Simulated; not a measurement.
The calculation's input:

```
crystal:
  periodic: [false, false, false]
  atoms:
    - {symbol: N, position_ang: [1.121034, -0.438204, 1.755514]}
    - {symbol: C, position_ang: [1.246813, 0.066631, 0.392380]}
    - {symbol: C, position_ang: [0.856695, -1.026451, -0.598497]}
    - {symbol: C, position_ang: [-0.644938, -1.286062, -0.615916]}
    - {symbol: C, position_ang: [-1.424321, -0.007075, -0.892191]}
    - {symbol: C, position_ang: [-1.056530, 1.088618, 0.099455]}
    - {symbol: C, position_ang: [0.445042, 1.341495, 0.106293]}
    - {symbol: H, position_ang: [1.389478, 0.277049, 2.420859]}
    - {symbol: H, position_ang: [0.159536, -0.678160, 1.963473]}
    - {symbol: H, position_ang: [2.309402, 0.290681, 0.246670]}
    - {symbol: H, position_ang: [1.171945, -0.714596, -1.600887]}
    - {symbol: H, position_ang: [1.404738, -1.940013, -0.354671]}
    - {symbol: H, position_ang: [-0.964074, -1.709384, 0.344735]}
    - {symbol: H, position_ang: [-0.880886, -2.045316, -1.367261]}
    - {symbol: H, position_ang: [-2.500724, -0.201290, -0.865480]}
    - {symbol: H, position_ang: [-1.194294, 0.338960, -1.908109]}
    - {symbol: H, position_ang: [-1.386936, 0.795228, 1.103972]}
    - {symbol: H, position_ang: [-1.592407, 2.012903, -0.135050]}
    - {symbol: H, position_ang: [0.702836, 2.109356, 0.843834]}
    - {symbol: H, position_ang: [0.745988, 1.735229, -0.872825]}
basis:
  gaussian: {orbitals: def2-TZVPP}
hamiltonian: {xc: pbe0, dispersion: d4}
output: {orbitals: {seedname: orbitals}}
```

Command:

```sh
dft run in.yaml --threads 2 --pin off --events-out ev --progress --plain --max-ram 32768MiB --backend cuda --devices 0, --max-vram 18GiB
```

Geometry: PBE0-D4/def2-TZVP.

Method: RKS PBE0-D4/def2-TZVPP.

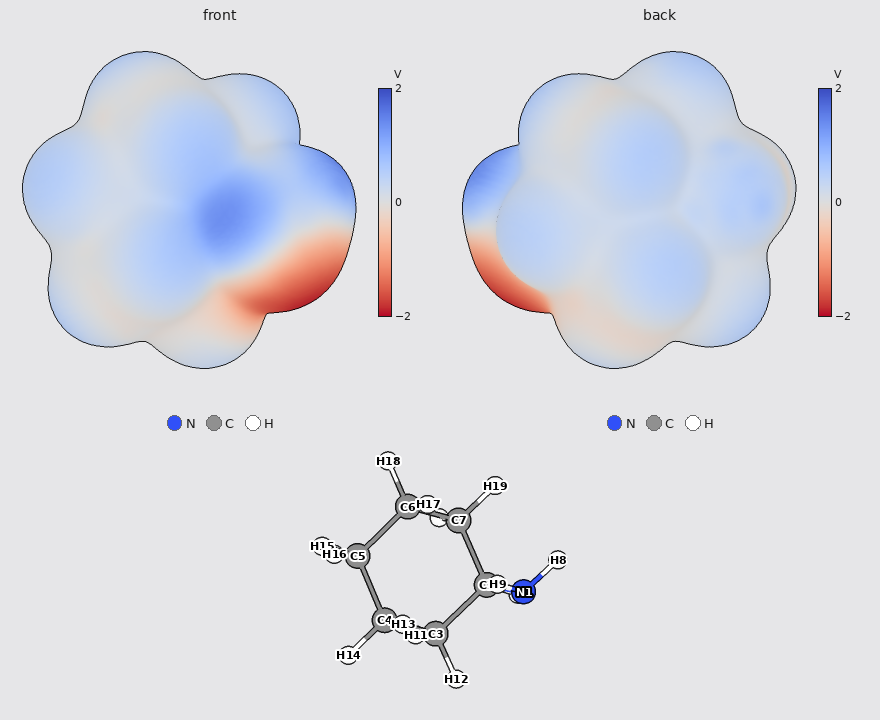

C6H13N (SMILES NC1CCCCC1). The molecular electrostatic potential painted on the density surface at 0.002 e/bohr³, seen from the front and from behind; the colour scale runs from red (negative) to blue (positive). The bare structure is drawn below in the same view.

Question: Where is the surface potential most negative and most positive?

Answer: The most negative region (about −1.8 V) lies over N1, the most positive (about +1.3 V) over H8 and H9. N1 is a likely acceptor of a hydrogen bond.

Cost: the PBE0-D4/def2-TZVPP single point behind this (20 atoms in its input) needed 11 s on one NVIDIA H100 GPU, with 2 threads of AMD EPYC 7R13. The host and GPU were shared, and the program was a development build.
